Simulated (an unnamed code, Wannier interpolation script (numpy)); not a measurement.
# 1T VSe2 monolayer: anomalous Hall and Nernst conductivities from Wannier functions

How large a transverse current does the Berry curvature of 1T VSe2 monolayer drive, and how does it follow the filling?

Method: PBE with U = 3.2 eV on V, plane waves, spinors with spin–orbit coupling; Wannier interpolation on the unnamed code's states.

### 1. The starting structure

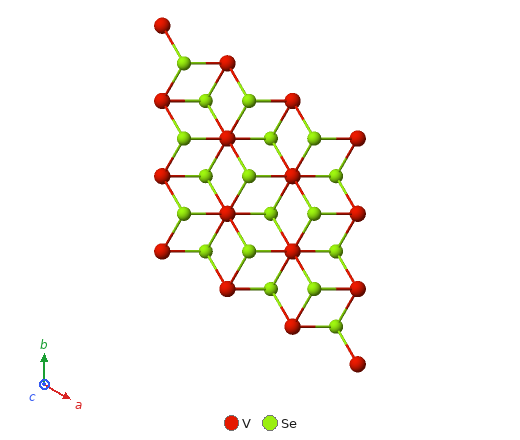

The starting structure, seen from above (vanadium red, selenium green). 3×3×1 cells are drawn. Some periodic images of atoms are drawn too.

The cell holds 3 atoms: 1 V and 2 Se. Cell: a = 3.746 Å, b = 3.746 Å, c = 16.150 Å, α = 90.0°, β = 90.0°, γ = 120.0°. own sheet built from covalent radii, 13 A of vacuum; start for a relaxation. Vacuum lies along c.

 

### 2. Coarse relaxation

The built sheet is only a guess, so atoms and in-plane cell are relaxed first, cheaply: no spin–orbit coupling and a coarse mesh. The height of the cell is held.

File input.yaml:

```yaml
crystal:
  lattice:
    - [3.74556, 0.0, 0.0]
    - [-1.87278, 3.24375, 0.0]
    - [0.0, 0.0, 16.15]
  atoms:
    - { symbol: V, position: [0.0, 0.0, 0.5], spin: 2.0 }
    - { symbol: Se, position: [0.33333333, 0.66666667, 0.59753764] }
    - { symbol: Se, position: [0.66666667, 0.33333333, 0.40246236] }
magnetization:
  spin_polarized: true
kpoints:
  mp_grid: { grid: [5, 5, 1] }
scf:
  occupations: { method: fermi_dirac, width: 0.05 }
  max_iter: 100
hamiltonian:
  xc: pbe
  hubbard: { sites: [{ species: V, l: d, u_eff: 3.2 }] }
relax:
  adjacent_minimum: "off"
  f_tol: 0.05
  max_steps: 40
  cell: { fix: [c, alpha, beta] }
```

Started as:

```console
$ dft run input.yaml --threads 4 --pin off --max-ram 10240MiB --backend cpu --events-out ev --progress --plain --runs-dir out
```

Numbers of over 12 decimals in the logs are rounded to 6 here.

The log of the run:

```text
V: projections on atomic orbitals take those of the free atom [Ne] 3s2 3p6 3d3 4s2, of charge +0.00 (hamiltonian.pseudopotentials.projection_atoms); the dataset's partial waves leave at most 5.8e-7 of an orbital's norm unspanned inside its sphere
[...]
F+E_penalty+E_count = -13849.71107415 eV   max|allowed force component| = 4.527e-3 eV/Å   (the final SCF, on the basis selected at the relaxed cell)
  cell:  # Å, volume = 169.3693 Å³
    - [3.479892, 0.0, 0]
    - [-1.739946, 3.013675, 0]
    - [0, 0, 16.15]
  atoms:
    - { symbol: V, position: [0, 0, 0.5] }
    - { symbol: Se, position: [0.333333, 0.666667, 0.598856] }
    - { symbol: Se, position: [0.666667, 0.333333, 0.401144] }
[key lines of the parts left out:]
SCF converged after 7 iterations
Magnetization: 1.5876 μB (23.2938 up, 21.7062 down)
Free energy (F): -13849.711074 eV
Fermi energy:    -0.068145 eV
P = ⅓ Tr σ = -0.0079 GPa (-0.079 kbar)
```

Run time: 9.3 s. Hardware: 4 threads of Arm Neoverse V2, shared host; peak memory 0.55 GiB.

The steps of the relaxation:

| step | energy less that of the first step (eV) | largest force component (eV/Å) | pressure (GPa) | volume (Å³) |
| --- | --- | --- | --- | --- |
| 1 | 0.0000 | 0.7109 | -2.49 | 196.22 |
| 2 | -0.1561 | 0.6957 | 1.05 | 179.18 |
| 3 | -0.2575 | 0.0613 | -0.43 | 176.21 |
| 4 | -0.2359 | 0.4112 | -0.24 | 162.67 |
| 5 | -0.2760 | 0.0297 | -0.10 | 169.86 |
| 6 | -0.2762 | 0.0049 | -0.01 | 169.37 |
| 7* | -0.2748 | 0.0045 | -0.01 | 169.37 |

Relaxation steps marked * repeat the geometry before them on a plane-wave basis chosen anew for their cell, so energy and pressure can jump there. Relaxation step 4 was tried and not accepted.

The run keeps the 12 symmetry operations that it works with, so distortions that break them were not tested.

```
cell as run  before  after  change
      a (Å)   3.746  3.480  -7.1 %
      b (Å)   3.746  3.480  -7.1 %
```

The atoms that moved most (Å, along periodic axes as changes of fractional coordinates times the final cell, across vacuum about the mean position):

```csv
atom,dx,dy,dz,length
Se2,0.000,0.000,0.021,0.021
Se3,0.000,0.000,-0.021,0.021
```

The relaxed structure:

```
V Se
1.0
     3.47989    0.00000    0.00000
    -1.73995    3.01368    0.00000
     0.00000    0.00000   16.15000
V Se
1 2
Direct
  0.00000 0.00000 0.50000
  0.33333 0.66667 0.59886
  0.66667 0.33333 0.40114
```

### 3. Relaxation

A finer mesh and a tighter force limit carry the relaxation on; a new start also renews the basis for the changed cell.

input.yaml, the sections that differ from step 2:

```yaml
crystal:
  lattice:
    - [3.4798924177, 0.0, 0.0]
    - [-1.7399462089, 3.0136752362, 0.0]
    - [0.0, 0.0, 16.15]
  atoms:
    - { symbol: V, position: [0.0, 0.0, 0.5], spin: 2.0 }
    - { symbol: Se, position: [0.3333333333, 0.6666666667, 0.5988561948] }
    - { symbol: Se, position: [0.6666666667, 0.3333333333, 0.4011438052] }
kpoints:
  mp_grid: { grid: [8, 8, 1] }
relax:
  adjacent_minimum: "off"
  f_tol: 0.01
  max_steps: 60
  cell: { fix: [c, alpha, beta] }
# magnetization, scf, hamiltonian: as in step 2
```

The log of the run:

```text
[...]
Crystal: 3 atoms, lattice volume = 169.369 Å³
Basis set: ecut = 420 eV, 3287 PW (Γ), exchange–correlation on 48×48×216 points (8 copies of the dense FFT grid, shifted against one another)
Bands: 29, of which v1, the nominal top of the filled ones, is band 23 counted from 1 (22 counted from 0)
Symmetry: 12 space group operations
[...]
Occupation matrices written to <dir>
--- Relaxed structure (3 steps of the walk, 3 accepted, 1 SCFs on fresh bases) ---
[...]
cell:  # Å, volume = 170.8737 Å³
    - [3.495312, 2.899549992119827e-11, 0]
    - [-1.747656, 3.027029, 0]
    - [0, 0, 16.15]
  atoms:
    - { symbol: V, position: [0, 0, 0.500000] }
    - { symbol: Se, position: [0.333333, 0.666667, 0.597496] }
    - { symbol: Se, position: [0.666667, 0.333333, 0.402504] }
[key lines of the parts left out:]
SCF converged after 9 iterations
Magnetization: 1.2754 μB (23.1377 up, 21.8623 down)
Free energy (F): -13849.686007 eV
Fermi energy:    -0.256271 eV
P = ⅓ Tr σ = 0.0005 GPa (0.005 kbar)
```

It took 9.4 s on 4 threads; peak memory 0.55 GiB.

Relaxation path:

| step | energy less that of the first step (eV) | largest force component (eV/Å) | pressure (GPa) | volume (Å³) |
| --- | --- | --- | --- | --- |
| 1 | 0.0000 | 0.1258 | -0.11 | 169.37 |
| 2 | -0.0020 | 0.0748 | 0.08 | 171.57 |
| 3 | -0.0029 | 0.0013 | 0.00 | 170.87 |
| 4* | -0.0030 | 0.0014 | 0.00 | 170.87 |

Relaxation steps marked * repeat the geometry before them on a plane-wave basis chosen anew for their cell, so energy and pressure can jump there.

The run keeps the 12 symmetry operations that it works with, so distortions that break them were not tested.

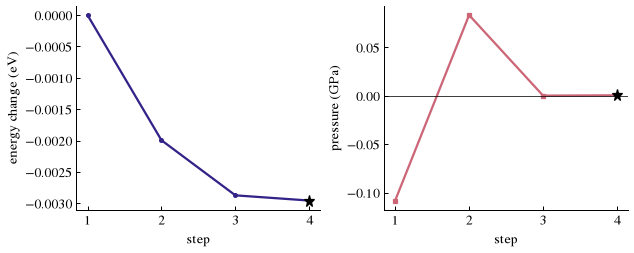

Energy and pressure along the relaxation. Stars mark steps on a basis chosen anew.

```csv
cell as run,before,after,change
a (Å),3.480,3.495,+0.4 %
b (Å),3.480,3.495,+0.4 %
```

The atoms that moved most (Å, along periodic axes as changes of fractional coordinates times the final cell, across vacuum about the mean position):

```
atom     dx     dy      dz  length
 Se2  0.000  0.000  -0.022   0.022
 Se3  0.000  0.000   0.022   0.022
```

The relaxed structure:

```xyz
3
Lattice="3.4953 0.0000 0.0000 -1.7477 3.0270 0.0000 0.0000 0.0000 16.1500" Properties=species:S:1:pos:R:3
V     0.0000    0.0000    8.0750
Se    0.0000    2.0180    9.6496
Se    1.7477    1.0090    6.5004
```

The net moment goes from 1.59 to 1.28 μB between the two meshes, so the state isn't converged in the mesh.

The relaxations use PAW potentials, the runs below norm-conserving ones.

### 4. The state with spin–orbit coupling

Without spin–orbit coupling the anomalous Hall conductivity of a collinear magnet vanishes, so the run uses two-component states. It also sets the energy scale for the windows of the Wannier step. With the coupling on, the direction of the moments lowers the symmetry and decides which components may be finite. A path through the zone is solved too, as a test for the model.

Starting order: parallel moments, majority spin along (0.00, 0.00, 1.00).

File input.yaml:

```yaml
crystal:
  lattice:
    - [3.4953121742, 0.0, 0.0]
    - [-1.7476560871, 3.027029137, 0.0]
    - [0.0, 0.0, 16.15]
  atoms:
    - { symbol: V, position: [0.0, 0.0, 0.5], spin: 2.0, spin_axis: [0.0, 0.0, 1.0] }
    - { symbol: Se, position: [0.3333333333, 0.6666666667, 0.5974958086] }
    - { symbol: Se, position: [0.6666666667, 0.3333333333, 0.4025041914] }
kpoints:
  mp_grid: { grid: [7, 7, 1] }
  band_path:
    path:
      - [0.0, 0.0, 0.0]
      - [0.5, 0.0, 0.0]
      - [0.3333333333, 0.3333333333, 0.0]
      - [0.0, 0.0, 0.0]
    npoints: 15
scf:
  occupations: { method: fermi_dirac, width: 0.05 }
  n_extra_bands: 13
  max_iter: 120
hamiltonian:
  xc: pbe
  pseudopotentials: { kind: nc_fr }
  hubbard: { sites: [{ species: V, l: d, u_eff: 3.2 }] }
magnetization:
  noncollinear: true
  spin_orbit: true
basis:
  ecutwfc: 940.0
output:
  write_bands: true
  eigenvalues: true
checkpoint:
  write: ck
```

The log of the run:

```text
Warning: basis.ecutwfc = 940 eV is below the records' recommended 1170.089609 eV, and the density's cutoff is lower with it unless basis.ecutrho_ratio is high enough to keep the records' density cutoff: compare with a run at a higher cutoff
[...]
Crystal: 3 atoms, lattice volume = 170.874 Å³
Basis set: ecut = 940 eV, 11223 PW (Γ)
Bands: 58, of which v1, the nominal top of the filled ones, is band 45 counted from 1 (44 counted from 0)
Symmetry: 6 space group operations + 6 with time reversal
[...]
k-points: 8 of 49 (time reversal used)
Projection manifold: j_resolved (fully-relativistic pseudo-atomic orbitals)
[...]
Starting moments: Σ|m| = 2 μB on 1 of 3 sites
[...]
SCF iter  28: F=-8603.961973 eV  HF=-8603.961973 eV  |F-HF|=2.98e-9  |Δ(HF+E_count)|=   2.68e-7  Δρ=2.56e-6  dr2=1.17e-8  dr2_m=5.85e-9  ethr=5.93e-11  |M|=1.34e0 ∫|m|=2.65e0 μB  |m|>n=6.8e-4 m-floor=6.8e-4 τ_xc=1.4e-2 mc-row=6.8e-4 uncertified=6  ⟨swp⟩=6.4  Hψ=1603  notcnv=0
at 3 of the mixer's solves, the last at iteration 12, it left a direction of its history that read negative out of its fit and stepped the other way along it
SCF 1 converged in 28 iterations: F = -8603.961973 eV  dr2 = 1.17e-8
NSCF: frozen V_eff on 46 k-points
SCF converged after 28 iterations
Magnetization: |M| = 1.3421 μB,  M = (-0.0000, -0.0000, +1.3421) μB
Absolute magnetization: 2.6527 μB (∫|m|)
  site 0: m = (-0.0000, -0.0000, +1.7627) μB, |m| = 1.7627 μB  (R = 1.06 Å)
  site 1: m = (+0.0000, +0.0000, -0.2306) μB, |m| = 0.2306 μB  (R = 1.06 Å)
  site 2: m = (+0.0000, +0.0000, -0.2306) μB, |m| = 0.2306 μB  (R = 1.06 Å)
Free energy (F): -8603.961973 eV
[...]
Internal energy: -8603.948345 eV  (E = F + TS)
E sigma→0 (E₀):  -8603.955159 eV
Entropy (-TS):   -0.013628 eV (-4.543 meV/atom)
Fermi energy:    -0.122206 eV
[...]
--- Hubbard shell moments (per corrected site; Tr N, ν in electrons; μ in μ_B) ---
  shell 0: Tr N=3.6544  μ_S=(-0.0000, -0.0000, +2.0686)  μ_L=(+0.0000, -0.0000, -0.0806)  μ=(+0.0000, -0.0000, +1.9880)  ν=0.0360 along (+0.000, -0.000, +1.000)
--- Band table (eV; the first three rows and the last of 8) ---
  k-point 0: bands = [... 41 lower, -0.9969, 0.6643, 0.9690, 0.9840, 1.0817, 1.2906, 2.2959, 3.0222, ... 9 higher]
  k-point 1: bands = [... 41 lower, -0.7056, -0.4986, -0.1046, 0.3757, 1.0301, 1.4260, 2.4004, 2.5049, ... 9 higher]
  k-point 2: bands = [... 41 lower, -1.1224, -0.9311, -0.8588, -0.3001, 0.5851, 1.5408, 2.2439, 2.3695, ... 9 higher]
  k-point 7: bands = [... 41 lower, -1.8115, -1.7391, -1.5299, -0.4735, -0.1919, 1.4763, 2.1650, 2.8090, ... 9 higher]
Occupation matrices written to <dir>
```

Run time: 92 s. Hardware: 4 threads; peak memory 3.3 GiB.

Numbers from this step:

```yaml
fermi_energy: -0.1222 eV
magnetization: 1.342 μB
```

Spin moment about the atom, smooth weight 0.5 Å wide by atom:

```
atom  x (μB)  y (μB)  z (μB)  size
  V1    0.00    0.00    1.65  1.65
 Se2    0.00    0.00   -0.18  0.18
 Se3    0.00    0.00   -0.18  0.18
```

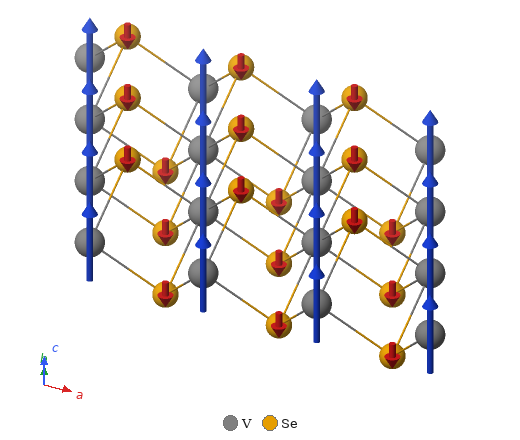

Spin moment about the atom, smooth weight 0.5 Å wide as arrows, the longest 1.65 μB. Each arrow also spans its atom, so small moments look longer than they are. The two directions have two colours. 3×3×1 cells are drawn. Some periodic images of atoms are drawn too.

The run ends ferromagnetic, in the typed pattern.

The cutoff lies under the one recommended for these potentials, to save time; total energies need not be converged at it.

### 5. Topological invariants

The run restarts from the converged density, follows the filled states over planes of the zone, and reads parities where the symmetry of the state allows it.

input.yaml, the sections that differ from step 4:

```yaml
kpoints:
  mp_grid: { grid: [7, 7, 1] }
checkpoint:
  read: ck
output:
  topological_invariants: true
# crystal, scf, hamiltonian, magnetization, basis: as in step 4
```

The log of the run:

```text
[...]
Crystal: 3 atoms, lattice volume = 170.874 Å³
Basis set: ecut = 940 eV, 11223 PW (Γ)
Bands: 58, of which v1, the nominal top of the filled ones, is band 45 counted from 1 (44 counted from 0)
Symmetry: 6 space group operations + 6 with time reversal
[...]
k-points: 8 of 49 (time reversal used)
[...]
smallest direct gap kept (no minimum is searched for): 0.0977 eV, known to 3.6e-4 eV, at k = (0.0000, 0.0000, 0.0000) in reciprocal vectors
  plane       C
  k3 = 0      –   in a cell that reaches it, or an image of one, bands 45 and 46 are not found separated: smallest gap kept 0.1265 eV, known to 4.6e-3 eV, at k = (0.5000, 0.5000, 0.0000) in reciprocal vectors
[key lines of the parts left out:]
Converged-ψ floor refinement (derivative, response, wavefunction or occupation consumer): ⟨swp⟩=10.8  Hψ=2169  notcnv=0
SCF converged after 2 iterations
Magnetization: |M| = 1.3421 μB,  M = (+0.0000, -0.0000, +1.3421) μB
Free energy (F): -8603.961973 eV
Fermi energy:    -0.122151 eV
```

The job ended after 71 s (4 threads; peak memory 3.3 GiB).

Planes of the zone:

| normal | place | result |
| --- | --- | --- |
| b3 | centre | bands touch or are unresolved |

The lowest 45 bands and the next ones touch, or come too close for this mesh to tell, so no index of the whole zone is read.

### 6. Wannier functions

The dense sums are done on a tight-binding model made from this coarse mesh. The frozen window covers the Fermi energy, where the model has to be best; the outer window reaches high to give the trial orbitals states to project on.

Trial orbitals: V 4s, V 3d, Se 4s and Se 4p (28 spinor functions). The windows are counted from the Fermi energy of the run before: outer to 12.3 eV above it, frozen to 3.0 eV.

Changes to input.yaml since step 5:

```diff
@@ -26,3 +26,12 @@
   read: ck
+  post_process_only: true
 output:
-  topological_invariants: true
+  wannier:
+    kmesh: [5, 5, 1]
+    projections:
+      - { species: V, l: s, shell: 4 }
+      - { species: V, l: d, shell: 3 }
+      - { species: Se, l: s, shell: 4 }
+      - { species: Se, l: p, shell: 4 }
+    seedname: w
+    disentanglement: { window: [-13.57, 12.16], frozen_window: [-13.57, 2.88] }
```

The log of the run:

```text
[...]
davidson cushion auto → off  (block headroom 13 ≥ Hubbard manifold empty extent 7; pin scf.eigensolver.cushion to override)
Crystal: 3 atoms, lattice volume = 170.874 Å³
Basis set: ecut = 940 eV, 11223 PW (Γ)
Bands: 58, of which v1, the nominal top of the filled ones, is band 45 counted from 1 (44 counted from 0)
Symmetry: 6 space group operations + 6 with time reversal
[...]
k-points: 8 of 49 (time reversal used)
Projection manifold: j_resolved (fully-relativistic pseudo-atomic orbitals)
[...]
SCF 1: post-processed at a frozen density
[...]
WARN: eigensolver did not converge (k=0): 2 band(s) unlocked after 20 sweeps at ethr=2.96e-12 eV (storage-precision floor; scheduled 1.00e-12 eV) (lowest unlocked band 56, counted from 0; max residual 3.00e-5 eV among the unlocked bands, 3.00e-5 eV over every band; other slots of this pass that fall short are told together in one closing line; warning suppressed until the next SCF loop or pass starts)
WARN: eigensolver did not converge in 6 slots of this pass, the one above among them; of largest residual over every band (k=4): 4 band(s) unlocked (lowest unlocked band 54, counted from 0; max residual 1.94e-4 eV among the unlocked bands, 1.94e-4 eV over every band); of lowest unlocked band (k=4): band 54
the Wannier pass solved 6 of the 25 points of its mesh, and has the states at the others by symmetry: states obtained by the crystal's operations at points that were solved too leave a residual of 3.81e-13 eV (read by the count's bands and the next), within 1.11e-5 eV
[...]
post-processed at a frozen density (a non-self-consistent diagonalisation pass)
Frozen density: held to its close (this run's Kohn–Sham map moves it by 1.002 times the closing residual that it is held to, a close tighter than 2.5e-8 e/Å³ being held as that figure; up to 4 times is held)
Magnetization: |M| = 1.3421 μB,  M = (-0.0000, -0.0000, +1.3421) μB
Absolute magnetization: 2.6527 μB (∫|m|)
  site 0: m = (+0.0000, -0.0000, +1.7627) μB, |m| = 1.7627 μB  (R = 1.06 Å)
  site 1: m = (-0.0000, +0.0000, -0.2306) μB, |m| = 0.2306 μB  (R = 1.06 Å)
  site 2: m = (-0.0000, -0.0000, -0.2306) μB, |m| = 0.2306 μB  (R = 1.06 Å)
Free energy (F): -8603.961973 eV
[...]
Internal energy: -8603.948345 eV  (E = F + TS)
E sigma→0 (E₀):  -8603.955159 eV
Entropy (-TS):   -0.013628 eV (-4.543 meV/atom)
Fermi energy:    -0.122206 eV
[...]
--- Hubbard shell moments (per corrected site; Tr N, ν in electrons; μ in μ_B) ---
[...]
--- Band table (eV; the first three rows and the last of 8) ---
  k-point 0: bands = [... 41 lower, -0.9969, 0.6643, 0.9690, 0.9840, 1.0817, 1.2906, 2.2959, 3.0222, ... 9 higher]
  k-point 1: bands = [... 41 lower, -0.7056, -0.4986, -0.1046, 0.3757, 1.0301, 1.4260, 2.4004, 2.5049, ... 9 higher]
  k-point 2: bands = [... 41 lower, -1.1224, -0.9311, -0.8588, -0.3001, 0.5851, 1.5408, 2.2439, 2.3695, ... 9 higher]
  k-point 7: bands = [... 41 lower, -1.8115, -1.7391, -1.5299, -0.4735, -0.1919, 1.4763, 2.1650, 2.8090, ... 9 higher]
```

Run time: 49 s. Hardware: 4 threads; peak memory 2 GiB; 3.2 min of CPU time.

The run warns that some states missed the solver's threshold; the test on the path below shows whether that reached the model.

The run wrote the overlaps, projections and energies for the next step.

(Continued in part 2 of 2.)

[Logs and program files are shortened in this print: banners, set-up blocks, solver, clock and traceback lines can be left out without a mark of their own.]

[Logs are printed without paths, hosts, clocks, repeated set-up lines and the standing remarks that a program may print on its own settings, such as how far it seeks lower states.]

[Hosts, paths, dates, database ids (printed as entryN), source tags and the programs' standing remarks are cut or masked in the printed files.]

[Where a cell is said to come from a database of computed structures, the database is the Materials Project.]

[Lattice constants of own cells that a recipe calls measured were typed without a cited source.]
